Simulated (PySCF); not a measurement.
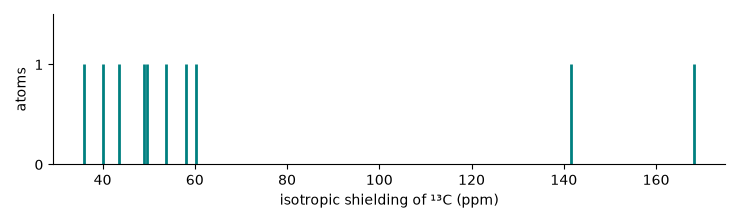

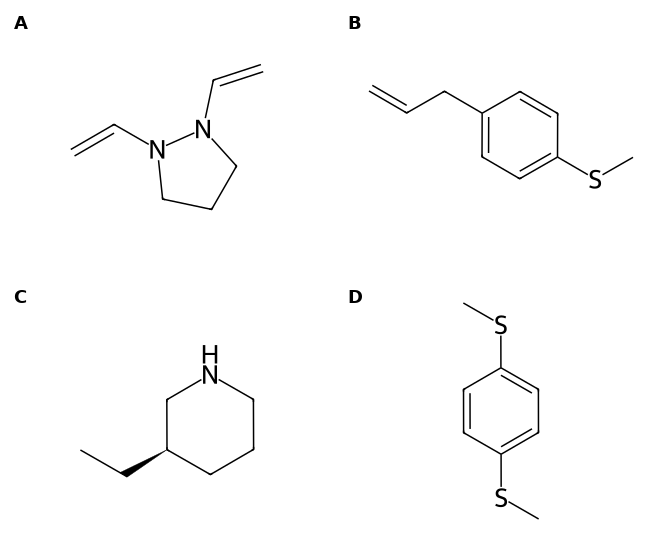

The sticks are computed shieldings of one of the molecules, for one fixed geometry (PBE0-D3(BJ)/def2-SVP) with near-equal lines merged to their mean. Low shielding means a high chemical shift. Method: GIAO PBE0/pcSseg-1 NMR shielding, non-relativistic, IEF-PCM methanol (PySCF 2.14.0).

Which molecule gives this pattern?

Answer. B, `C=CCc1ccc(SC)cc1`. Its 10 C atoms give lines at 35.9, 40.1, 43.6, 48.9, 49.5, 53.7, 58.2, 60.2, 141.5, 168.3 ppm.

Time and hardware: 4 timed runs behind this (PBE0/pcSseg-1 NMR shielding; inputs of 20 to 23 atoms) needed 28 to 34 s of wall time each, on one thread of AMD EPYC 9R45 or Intel Xeon 6975P-C. The hosts were shared with other jobs.
